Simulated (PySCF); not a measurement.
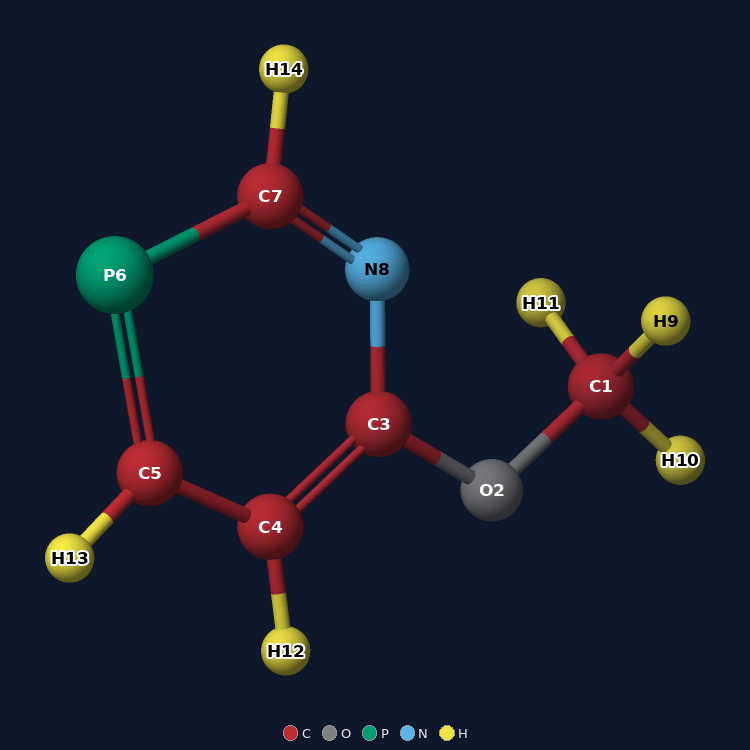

The computed structure is the end point of a GFN2-xTB optimisation. No frequency run is at hand to confirm it as a minimum. Properties computed with B3LYP/pcJ-1 indirect spin-spin coupling, non-relativistic, gas phase (PySCF 2.14.0). Isotopes: 13C, 1H, 15N, 17O, 31P.

Give the spin–spin coupling constants of these pairs, with the number of bonds between them: O2/N8, C4/P6, P6/H13, N8/H14, C3/P6, N8/H12.

```tsv
pair	bonds apart	J (Hz)
O2, N8	2	2.4
C4, P6	2	−12.1
P6, H13	2	41.2
N8, H14	2	−10.3
C3, P6	3	24.0
N8, H12	3	−0.8
```

The geometry is semi-empirical. Around P such bond lengths and angles can be off by a tenth of an ångström or more and by several degrees, and values that hang on the shape move with them.

Time and hardware: the B3LYP/pcJ-1 indirect spin-spin coupling run behind this (14 atoms in its input) took 2.6 min of wall time on one thread (processor not recorded).
